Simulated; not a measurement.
## 1T-IrSTe monolayer in a perpendicular field

Aim: how the 1T-IrSTe monolayer screens a field along its normal, and what the field does to its bands. A positive field points along +c.

Calculated with an electronic-structure code; plane-wave DFT, PBE-D3(BJ), built-in PAW (set soft_1); PAW set soft_1.

## Step 1: The structure

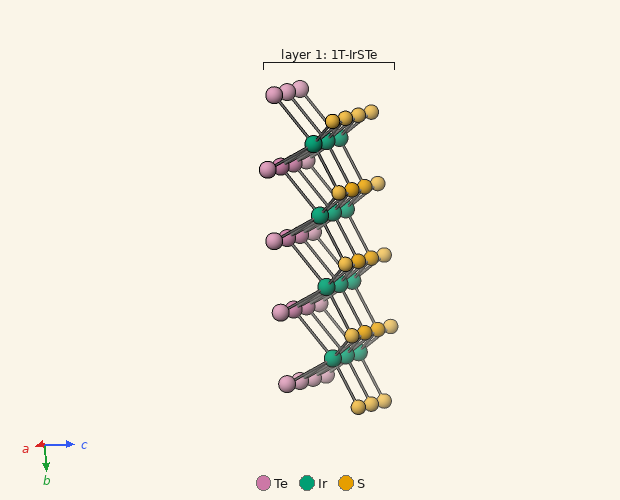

The starting structure, seen from the side, with the c axis across the page (tellurium pink, iridium teal, sulfur orange). 2×3×1 cells are drawn. Some periodic images of atoms are drawn too.

The cell holds 3 atoms: 1 Te, 1 Ir and 1 S. Cell: a = 3.581 Å, b = 3.581 Å, c = 36.582 Å, α = 90.0°, β = 90.0°, γ = 120.0°. Vacuum lies along c.

## Step 2: Relaxing the slab

The starting cell is a guess, so the in-plane lattice and the atoms are relaxed first, with the slab cut off from its images along the normal.

input.yaml

```yaml
crystal:
  lattice:
    - [3.581057, 0.0, 0.0]
    - [-1.7905285, 3.1012863344, 0.0]
    - [0.0, 0.0, 36.58160865]
  atoms:
    - { symbol: Te, position: [0.6666666667, 0.3333333333, 0.4619807773] }
    - { symbol: Ir, position: [0.0, 0.0, 0.5081206246], spin: 1.0 }
    - { symbol: S, position: [0.3333333333, 0.6666666667, 0.5380192227] }
  periodic: [true, true, false]
magnetization:
  spin_polarized: true
kpoints:
  mp_grid: { grid: [12, 12, 1] }
hamiltonian:
  xc: pbe
  dispersion: d3bj
  pseudopotentials: { kind: paw, paw: { folder: soft_1 } }
scf:
  occupations: { method: fermi_dirac, width: 0.05 }
  convergence: { dr2_threshold: 1.0e-09 }
relax:
  f_tol: 0.004
  max_steps: 90
  cell: {}
output:
  write_potential: true
  write_density: true
  volumetric_format: npy
```

Started as:

```bash
dft run input.yaml --threads 2 --pin off --max-ram 3072MiB --backend cpu --events-out ev --progress --plain --runs-dir out
```

Numbers of over 12 decimals in the logs are rounded to 6 here.

The log of the run:

```text
Warning: relax.cell: scf.convergence.dr2_threshold = 1e-9 eV is looser than the 1.83632785657e-10 eV advised for a relaxation that steers and ends on the stress (1e-10 eV for each atom of the cell: 3, times the square of relax.cell.stress_2d_tol = 0.05 N/m over 12.8 Å (the atoms' height at the walk's start and 5 Å past either face), 3.912e-2 GPa, over a crystal's default 0.05). What an SCF threshold leaves in a stress goes as its square root, and in the free energy as the threshold itself, and one threshold admits the most on a small cell: [figures from the program's tests cut] Set scf.convergence.dr2_threshold to 1.83632785657e-10 eV or tighter. [rest of the remark cut]
Engine: dft, aarch64-unknown-linux-gnu
Pseudopotentials: kind: paw
Pseudopotential: Te, paw, valence charge 16, recommended cutoff 420 eV (normal), soft_1/Te.paw
Pseudopotential: Ir, paw, valence charge 17, recommended cutoff 420 eV (normal), soft_1/Ir.paw
Pseudopotential: S, paw, valence charge 6, recommended cutoff 420 eV (normal), soft_1/S.paw
Functional definition: PBE
  parameter kappa = 0.804
  parameter beta = 0.066725
  exchange = pbe_x(kappa = kappa, mu = beta*pi^2/3)
  correlation = pbe_c(beta = beta)
Crystal: 3 atoms, lattice volume = 406.271 Å³
Basis set: ecut = 420 eV, 7797 PW (Γ), exchange–correlation on 48×48×500 points (8 copies of the dense FFT grid, shifted against one another)
Bands: 24, of which v1, the nominal top of the filled ones, is band 20 counted from 1 (19 counted from 0)
Symmetry: 6 space group operations
Space group: P3m1 (ITA 156), of the structure as read, at distance tolerance 7.4e-5 Å
Magnetic group: BNS 156.49 (UNI 1279), of the structure as read, at distance tolerance 7.4e-5 Å
k-points: 19 of 144 (time reversal used)
Non-local potential: Te, projectors of the file, l = 0: 2, l = 1: 2, l = 2: 2, l = 3: 1
Non-local potential: Ir, projectors of the file, l = 0: 3, l = 1: 2, l = 2: 2, l = 3: 1
Non-local potential: S, projectors of the file, l = 0: 2, l = 1: 2, l = 2: 1
PAW form: soft (Blöchl's): semilocal exchange-correlation on the pseudo side does not see the compensation charge
PAW one-centre angular grid: Te, 590 points (default); XC on 64 Gauss nodes
PAW one-centre angular grid: Ir, 590 points (default); XC on 64 Gauss nodes
PAW one-centre angular grid: S, 110 points (default); XC on 64 Gauss nodes
Initial density: superposition of atomic densities (neutral atoms: chi_scale 0, normalization atom)
Starting moments: Σ|m| = 1 μB on 1 of 3 sites
Initial wavefunctions: pseudopotential atomic-orbital guess
Functional: x = pbe(κ = 0.804, μ = 0.219515), c = pbe(β = 0.066725)
SCF iter   1: F=—  HF=-19819.723801 eV  |F-HF|=—  |Δ(HF+E_count)|=         —  Δρ=9.78e-3 (↑9.78e-3 ↓9.16e-3)  dr2=2.38e0  dr2_m=5.68e-2  M=0.640 μB ∫|m|=0.672 μB  β_m=0.30  ethr=3.10e-3  ⟨swp⟩=19.3  Hψ=8842  notcnv=0
Mixer restart at iter 1: flushing history
preconditioner: auto → LDOS  [metal: Δε(μ)=0.044 eV  Ē_g=8.738 eV  σ=0.050 eV  W_gap=0.21  n_scr=20 (ndim 8)  ℏωp=8.4 eV  f_vac=0.808  D(μ)=2.88/eV (n_scr^D=12)]
spin=Collinear: LDOS preconditioning applied to the charge; magnetization (m = ρ↑ − ρ↓) channel mixes plain (no charge-response kernel on spin).
SCF iter   2: F=—  HF=-19819.923270 eV  |F-HF|=—  |Δ(HF+E_count)|=   1.99e-1  Δρ=7.36e-3 (↑7.36e-3 ↓7.08e-3)  dr2=1.23e0  dr2_m=4.70e-2  M=0.522 μB ∫|m|=0.554 μB  β_m=0.63  ethr=3.10e-3  ⟨swp⟩=3.0  Hψ=1421  notcnv=0
SCF iter   3: F=—  HF=-19820.282447 eV  |F-HF|=—  |Δ(HF+E_count)|=   3.59e-1  Δρ=2.52e-3 (↑2.52e-3 ↓1.68e-3)  dr2=8.11e-2  dr2_m=1.19e-2  M=0.213 μB ∫|m|=0.239 μB  β_m=0.78  ethr=3.10e-3  ⟨swp⟩=4.6  Hψ=1913  notcnv=0  defer=2
SCF iter   4: F=—  HF=-19820.321423 eV  |F-HF|=—  |Δ(HF+E_count)|=         —  Δρ=1.30e-3 (↑1.20e-3 ↓1.30e-3)  dr2=3.16e-3  dr2_m=5.29e-3  M=0.040 μB ∫|m|=0.051 μB  β_m=0.78  ethr=2.08e-4  ⟨swp⟩=4.7  Hψ=2265  notcnv=0  defer=2
SCF iter   5: F=—  HF=-19820.321679 eV  |F-HF|=—  |Δ(HF+E_count)|=   2.57e-4  Δρ=3.11e-4 (↑3.11e-4 ↓2.76e-4)  dr2=2.42e-4  dr2_m=2.40e-4  M=0.015 μB ∫|m|=0.019 μB  β_m=0.87  ethr=8.11e-6  ⟨swp⟩=3.4  Hψ=2158  notcnv=0  defer=1
SCF iter   6: F=—  HF=-19820.321931 eV  |F-HF|=—  |Δ(HF+E_count)|=   2.52e-4  Δρ=1.13e-4 (↑6.81e-5 ↓1.13e-4)  dr2=1.14e-4  dr2_m=1.87e-5  M=0.005 μB ∫|m|=0.006 μB  β_m=0.80  ethr=6.21e-7  ⟨swp⟩=3.7  Hψ=2273  notcnv=0  defer=2
SCF iter   7: F=—  HF=-19820.321918 eV  |F-HF|=—  |Δ(HF+E_count)|=   1.28e-5  Δρ=4.36e-5 (↑4.36e-5 ↓3.51e-5)  dr2=7.31e-6  dr2_m=4.39e-6  M=0.003 μB ∫|m|=0.003 μB  β_m=0.86  ethr=2.91e-7  ⟨swp⟩=3.2  Hψ=1811  notcnv=0
SCF iter   8: F=—  HF=-19820.321930 eV  |F-HF|=—  |Δ(HF+E_count)|=   1.18e-5  Δρ=8.86e-6 (↑8.86e-6 ↓7.72e-6)  dr2=1.00e-6  dr2_m=1.74e-7  M=0.001 μB ∫|m|=0.001 μB  β_m=0.85  ethr=1.87e-8  ⟨swp⟩=3.4  Hψ=2163  notcnv=0
SCF iter   9: F=—  HF=-19820.321931 eV  |F-HF|=—  |Δ(HF+E_count)|=   6.24e-7  Δρ=2.82e-6 (↑2.54e-6 ↓2.82e-6)  dr2=5.60e-8  dr2_m=1.55e-8  M=0.000 μB ∫|m|=0.000 μB  β_m=0.84  ethr=2.56e-9  ⟨swp⟩=3.6  Hψ=2129  notcnv=0
SCF iter  10: F=—  HF=-19820.321931 eV  |F-HF|=—  |Δ(HF+E_count)|=   1.31e-7  Δρ=1.17e-6 (↑1.02e-6 ↓1.17e-6)  dr2=1.12e-8  dr2_m=3.19e-9  M=0.000 μB ∫|m|=0.000 μB  β_m=0.84  ethr=1.44e-10  ⟨swp⟩=3.3  Hψ=2060  notcnv=0
SCF iter  11: F=—  HF=-19820.321931 eV  |F-HF|=—  |Δ(HF+E_count)|=   3.60e-8  Δρ=3.76e-7 (↑2.82e-7 ↓3.76e-7)  dr2=1.11e-9  dr2_m=2.97e-10  M=0.000 μB ∫|m|=0.000 μB  β_m=0.81  ethr=2.87e-11  ⟨swp⟩=3.6  Hψ=2175  notcnv=0
SCF iter  12: F=-19820.321931 eV  HF=-19820.321931 eV  |F-HF|=1.79e-9  |Δ(HF+E_count)|=   2.48e-9  Δρ=9.41e-8 (↑8.38e-8 ↓9.41e-8)  dr2=1.72e-10  dr2_m=1.70e-11  M=0.000 μB ∫|m|=0.000 μB  ethr=2.56e-12  ⟨swp⟩=9.3  Hψ=7363  notcnv=0
WARN: the starting moments were not kept: the SCF closed with an absolute magnetisation of 8.2e-6 μB, where they sum to 1 μB in size (1 site). That is at most 0.1 of that sum. Measured as dr2_m measures the in/out step, that magnetisation stands 8.0e-12 eV from none, at or under the dr2_threshold of 1.0e-9 eV: it is no larger than a step whose dr2_m would equal this threshold. The system may hold no moment; this SCF  [...]
SCF 1 converged in 12 iterations: F = -19820.321931 eV  dr2 = 1.72e-10
  greatest PAW one-centre occupation: 1.000 electrons in one spin orbital (limit 2), on the Ir atom at site 1 (counted from 0), in its partial waves of l = 0
[...]
relax step   6: F+E_penalty+E_count = -19820.37455459 eV  Δ(F+E_penalty+E_count) = -8.378e-4 eV  max|allowed force component| = 3.339e-2 eV/Å  Δτ_max = 0.0073 Å  P = +0.133 N/m  Ω = 386.260 Å³  energy of the carried Pulay correction = +8.919e-4 eV  fix = [c, alpha, beta]  reactions: c +0.000 N/m  (9 SCF iters, accepted)
relax step   7: F+E_penalty+E_count = -19820.37463774 eV  Δ(F+E_penalty+E_count) = -8.314e-5 eV  max|allowed force component| = 2.049e-2 eV/Å  Δτ_max = 0.0048 Å  P = -0.016 N/m  Ω = 386.163 Å³  energy of the carried Pulay correction = +8.963e-4 eV  fix = [c, alpha, beta]  reactions: c -0.000 N/m  (8 SCF iters, accepted)
relax step   8: F+E_penalty+E_count = -19820.37464265 eV  Δ(F+E_penalty+E_count) = -4.914e-6 eV  max|allowed force component| = 3.945e-3 eV/Å  Δτ_max = 0.0020 Å  P = -0.006 N/m  Ω = 386.447 Å³  energy of the carried Pulay correction = +8.833e-4 eV  fix = [c, alpha, beta]  reactions: c -0.000 N/m  (8 SCF iters, accepted)
relax step   9: F+E_penalty+E_count = -19820.37380918 eV  Δ(F+E_penalty+E_count) = +8.335e-4 eV  max|allowed force component| = 4.231e-3 eV/Å  Δτ_max = 0.0000 Å  P = -0.008 N/m  Ω = 386.447 Å³  fix = [c, alpha, beta]  reactions: c -0.000 N/m  stress off target by 7.89e-3 N/m on what of the cell is left free  SCF on the basis re-selected at this cell (its energy is not comparable with the rows above)  (8 SCF iters)
relax step  10: F+E_penalty+E_count = -19820.37380977 eV  Δ(F+E_penalty+E_count) = -5.844e-7 eV  max|allowed force component| = 2.471e-4 eV/Å  Δτ_max = 0.0002 Å  P = -0.008 N/m  Ω = 386.447 Å³  fix = [c, alpha, beta]  reactions: c -0.000 N/m  (7 SCF iters, accepted)
iter 1 solved again at ethr=3.21e-7 eV; its pass at ethr=3.10e-3 eV (dr2=1.25e-4 eV) is discarded
SCF iter   1: F=—  HF=-19820.373843 eV  |F-HF|=—  |Δ(HF+E_count)|=         —  Δρ=7.81e-7 (↑7.79e-7 ↓7.81e-7)  dr2=1.27e-8  dr2_m=5.95e-13  M=0.000 μB ∫|m|=0.000 μB  β_m=0.65  ethr=3.21e-7  ⟨swp⟩=6.6  Hψ=12834  notcnv=0
eigensolver tolerance schedule: the retry pair's looser diagonalisation over-reported the residual by 9904.73 of it (diagonalisation noise at an unbounded share of the residual, at the tolerance the schedule requests for it); recorded, not acted on — ethr = c·dr2/N_el stays at c = 1.0e-1
spin=Collinear: Resta preconditioning applied to the charge; magnetization (m = ρ↑ − ρ↓) channel mixes plain (no charge-response kernel on spin).
SCF iter   2: F=—  HF=-19820.373810 eV  |F-HF|=—  |Δ(HF+E_count)|=   3.34e-5  Δρ=6.71e-7 (↑6.71e-7 ↓6.70e-7)  dr2=1.91e-8  dr2_m=1.59e-13  M=-0.000 μB ∫|m|=0.000 μB  β_m=0.30  ethr=3.25e-11  ⟨swp⟩=6.4  Hψ=3620  notcnv=0
SCF iter   3: F=—  HF=-19820.373810 eV  |F-HF|=—  |Δ(HF+E_count)|=   3.98e-9  Δρ=3.61e-7 (↑3.61e-7 ↓3.56e-7)  dr2=3.39e-9  dr2_m=2.47e-13  M=-0.000 μB ∫|m|=0.000 μB  β_m=0.24  ethr=3.25e-11  ⟨swp⟩=2.9  Hψ=1359  notcnv=0
SCF iter   4: F=—  HF=-19820.373810 eV  |F-HF|=—  |Δ(HF+E_count)|=  3.93e-10  Δρ=2.82e-7 (↑2.82e-7 ↓2.79e-7)  dr2=1.79e-9  dr2_m=2.19e-13  M=-0.000 μB ∫|m|=0.000 μB  β_m=0.29  ethr=8.69e-12  ⟨swp⟩=1.9  Hψ=1117  notcnv=0
SCF iter   5: F=-19820.373810 eV  HF=-19820.373810 eV  |F-HF|=2.11e-10  |Δ(HF+E_count)|=  3.49e-10  Δρ=1.56e-7 (↑1.56e-7 ↓1.53e-7)  dr2=3.85e-10  dr2_m=1.77e-13  M=-0.000 μB ∫|m|=0.000 μB  ethr=2.56e-12  ⟨swp⟩=19.2  Hψ=7393  notcnv=0
the starting moments were not kept: the SCF closed with an absolute magnetisation of 5.3e-7 μB, where they sum to 1 μB in size (1 site). That is at most 0.1 of that sum. Measured as dr2_m measures the in/out step, that magnetisation stands 2.2e-14 eV from none, at or under the dr2_threshold of 1.0e-9 eV: it is no larger than a step whose dr2_m would equal this threshold.
SCF 11 converged in 5 iterations: F = -19820.373810 eV  dr2 = 3.85e-10
relax step  11: F+E_penalty+E_count = -19820.37380977 eV  Δ(F+E_penalty+E_count) = -8.004e-11 eV  max|allowed force component| = 2.417e-4 eV/Å  Δτ_max = 0.0000 Å  P = -0.008 N/m  Ω = 386.447 Å³  fix = [c, alpha, beta]  reactions: c -0.000 N/m  stress off target by 8.08e-3 N/m on what of the cell is left free  SCF on the basis re-selected at this cell (its energy is not comparable with the rows above)  (5 SCF iters)
basis re-selected at this cell: Δ(F+E_penalty+E_count) = -8.004e-11 eV, ΔP = +0.000 N/m vs the last step (what re-selecting the basis moved, of the pressure what is left beyond the Pulay correction that the steps carried, after the strain that the cell walked since its last selection, with what the two solves' SCF thresholds leave and, on support functions, any second-order correction that the steps lacked; it is no  [...]
WARN: The output density's exchange-correlation potential varies sharply where the density is thin. Do not read a vacuum level from v_tot or v_xc, or from such a field of the output density. On a cell that repeats whose density bears no net charge and no dipole along the vacuum's axis use v_es (v_loc + v_h of the components); under efield.dipole_correction with no amplitude use v_es + v_field, which holds any externa [...]
SCF converged after 5 iterations
Magnetization: -0.0000 μB (19.5000 up, 19.5000 down)
Absolute magnetization: 0.0000 μB (∫|ρ↑−ρ↓|, with the PAW one-centre terms)
Spin contamination: 0.0000 ħ² per cell (⟨S²⟩ above its minimum at these occupations)
Per-site moments (μB) at R_I (Å): [(-6.873013131299544e-8, 1.145377), (2.1844736544497693e-8, 0.953178), (5.323104670134299e-8, 0.953178)]
Free energy (F): -19820.373810 eV
Harris-Foulkes:  -19820.373810 eV  (|F-HF|=2.11e-10)
Internal energy: -19820.368332 eV  (E = F + TS)
E sigma→0 (E₀):  -19820.371071 eV
Entropy (-TS):   -0.005478 eV (-1.826 meV/atom)
Fermi energy:    -4.670881 eV
--- Per-component energies (eV) ---
  E_band       = -1146.866157
  E_kinetic    = 820.312420
  E_local      = -103607.468288  (includes V_loc(G=0)·N_el)
  E_nonlocal   = 290.323824
  E_hartree    = 51238.406898
  E_xc         = -441.471769
  E_vxc        = -441.052579  (∫ρ·V_xc dr)
  E_paw        = -14544.769318  (= ΣΔE_a)
  E_vpaw       = -685.795412  (= ΣTr[D̂ρ^β])
  E_aug_tail   = 0.000438  (compensation charges beyond the density's cutoff)
  E_ewald      = 46425.289851
  E_disp       = -0.992389  (pairwise vdW)
  E_smearing   = -0.005478  (= −TS)
  E_closure    = 0.000000  (closes the sum)
  Σ components = -19820.373810   (vs F -19820.373810, Δ=0.00e0)
--- Forces (eV/Å), atoms counted from 1 ---
  atom   1  Te     0.00000000    -0.00000000    -0.00014564
  atom   2  Ir     0.00000000    -0.00000000     0.00024281
  atom   3  S      0.00000000    -0.00000000    -0.00009378
  max |Σ_I F_I| component: 3.38e-6 eV/Å
--- 2D stress c σ (N/m, compression-positive) ---
       -0.008081       0.000000      -0.000000
        0.000000      -0.008081       0.000000
       -0.000000       0.000000      -0.000000
  P = ½ c Tr σ = -0.0081 N/m
--- Band table (eV; the first three rows and the last of 38) ---
  k-point 0 ↑: bands = [... 16 lower, -7.3378, -5.0938, -4.0732, -4.0732, -1.5002, -1.5002, -1.3307, -0.2855]
  k-point 1 ↑: bands = [... 16 lower, -7.3871, -5.3989, -4.1132, -4.0691, -2.1306, -1.6743, -1.1502, -0.1076]
  k-point 2 ↑: bands = [... 16 lower, -7.4749, -5.9568, -4.3679, -4.1516, -2.9794, -1.9956, -0.7238, 0.2774]
  k-point 18 ↓: bands = [... 16 lower, -8.3758, -6.4292, -5.9378, -5.5576, -3.8768, -2.2764, -0.6433, 1.9460]
  the weakly bound empty levels are not read free of the cell's end (no_gap_told)
--- Relaxed structure (9 steps of the walk, 9 accepted, 2 SCFs on fresh bases) ---
  F+E_penalty+E_count = -19820.37380977 eV   max|allowed force component| = 2.417e-4 eV/Å   (the final SCF, on the basis selected at the relaxed cell)
  cell:  # Å, volume = 386.4473 Å³
    - [3.492597, 0, 0]
    - [-1.746298, 3.024677, 0]
    - [0, 0, 36.58160865]
  atoms:
    - { symbol: Te, position: [0.666667, 0.333333, 0.457637] }
    - { symbol: Ir, position: [2.5935077698482582e-18, 7.410022199566454e-19, 0.509818] }
    - { symbol: S, position: [0.333333, 0.666667, 0.540666] }
```

It took 4.1 min on 2 threads of Arm Neoverse V1, shared host; peak memory 0.74 GiB; 8.2 min of CPU time.

Step by step:

| step | energy less that of the first step (eV) | largest force component (eV/Å) | volume (Å³) |
| --- | --- | --- | --- |
| 1 | 0.0000 | 0.6531 | 406.27 |
| 2 | -0.0052 | 0.4676 | 408.78 |
| 3 | -0.0363 | 0.1792 | 403.19 |
| 4 | -0.0430 | 0.2136 | 398.08 |
| 5 | -0.0518 | 0.1053 | 386.11 |
| 6 | -0.0526 | 0.0334 | 386.26 |
| 7 | -0.0527 | 0.0205 | 386.16 |
| 8 | -0.0527 | 0.0039 | 386.45 |
| 9* | -0.0519 | 0.0042 | 386.45 |
| 10 | -0.0519 | 0.0002 | 386.45 |
| 11* | -0.0519 | 0.0002 | 386.45 |

Relaxation steps marked * repeat the geometry before them on a plane-wave basis chosen anew for their cell, so energy and pressure can jump there.

Forces are held to the 6 operations that the run works with; a distortion that breaks them can't arise in this run.

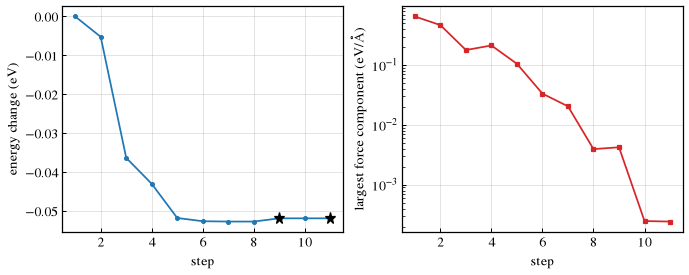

Energy and largest force along the relaxation. Stars mark steps on a basis chosen anew.

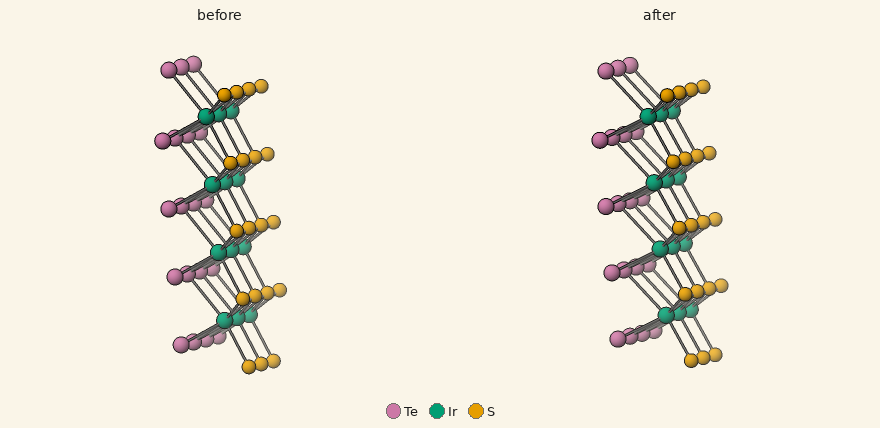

The structure before and after the relaxation, drawn at the same scale.

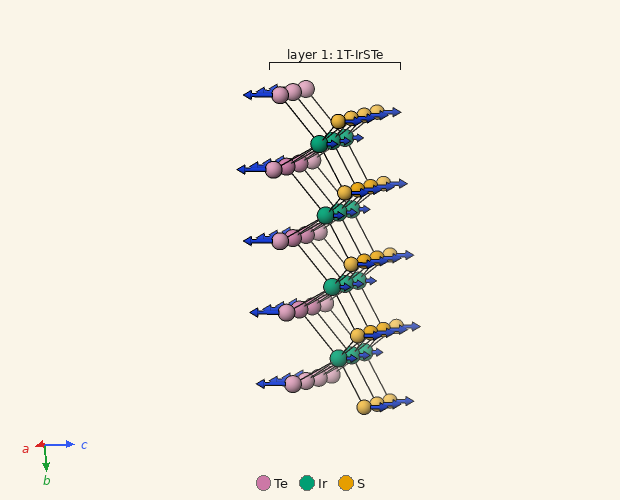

Displacements in the relaxation, exaggerated, measured against the changing cell; the longest in the cell stands for 0.16 Å. 2×3×1 cells are drawn. Some periodic images of atoms are drawn too.

| cell as run | before | after | change |
| --- | --- | --- | --- |
| a (Å) | 3.581 | 3.493 | -2.5 % |
| b (Å) | 3.581 | 3.493 | -2.5 % |

The atoms that moved most (Å, along periodic axes as changes of fractional coordinates times the final cell, across vacuum about the mean position):

| atom | dx | dy | dz | length |
| --- | --- | --- | --- | --- |
| Te1 | 0.000 | 0.000 | -0.159 | 0.159 |
| S3 | 0.000 | 0.000 | 0.097 | 0.097 |
| Ir2 | 0.000 | 0.000 | 0.062 | 0.062 |

The relaxed structure:

```xyz
3
Lattice="3.4926 0.0000 0.0000 -1.7463 3.0247 0.0000 0.0000 0.0000 36.5816" Properties=species:S:1:pos:R:3
Te    1.7463    1.0082   16.7411
Ir    0.0000    0.0000   18.6500
S     0.0000    2.0165   19.7784
```

Numbers from this step:

```
energy at zero smearing : -19820.3711 eV
```

The lattice constant a goes from 3.581 to 3.493 Å.

[end of part 1 of 2]

[Logs are printed without paths, hosts, clocks, repeated set-up lines and the standing remarks that a program may print on its own settings, such as how far it seeks lower states.]

[Hosts, paths, dates, database ids (printed as entryN), source tags and the programs' standing remarks are cut or masked in the printed files.]

[Maps of the electrostatic potential energy from the program leave out the sawtooth potential of an applied field or a dipole correction, so their vacuum need not be flat; planar profiles and work functions include it.]
